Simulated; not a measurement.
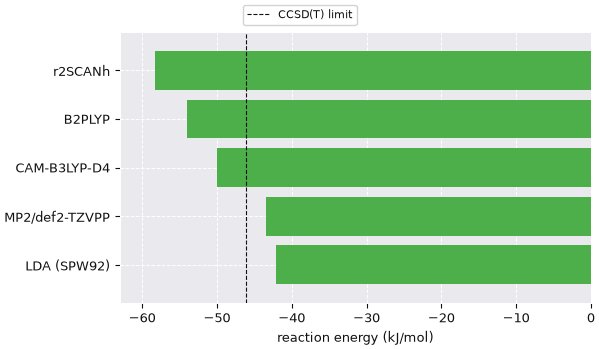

Electronic reaction energy of C₃H₁₀GaN (CC[N](C)[GaH2]) + H₂S (S) → GaH₃S ([SH][GaH2]) + C₃H₉N (CCNC) (SMILES in brackets) at several levels (functionals in def2-TZVPP unless a basis is named), isolated molecules at PBE0-D4 triple-zeta geometries, minima by their frequencies, no zero-point or thermal terms. The line is frozen-core CCSD(T) at the basis limit (MP2 extrapolated from triple and quadruple zeta, plus CCSD(T) less MP2 in a smaller set). B2PLYP holds a correlation term that converges slowly with the basis, so part of the distance to the limit is basis error. No dispersion term is added to r2SCANh and B2PLYP. The distance of MP2/def2-TZVPP to the limit includes basis error.

### What do zero-point energy and temperature add?

Zero-point change 11.4 kJ/mol; at 298.15 K and 1 bar the CCSD(T) limit plus thermal terms gives an enthalpy of reaction of −36.9 and a free energy of −42.3 kJ/mol (harmonic PBE0-D4 modes, ideal gas).

### Give the values.

```tsv
level	kJ/mol	less CCSD(T) limit
r2SCANh	−58.3	−12.2
B2PLYP	−53.9	−7.8
CAM-B3LYP-D4	−49.9	−3.8
MP2/def2-TZVPP	−43.5	2.6
LDA (SPW92)	−42.1	4.0
CCSD(T) limit	−46.1	0.0
```

Known limits of this run: no scalar relativity up to krypton; outer-core shells are correlated without core-valence functions, which makes the correlated values less sure; one conformer of each flexible molecule.
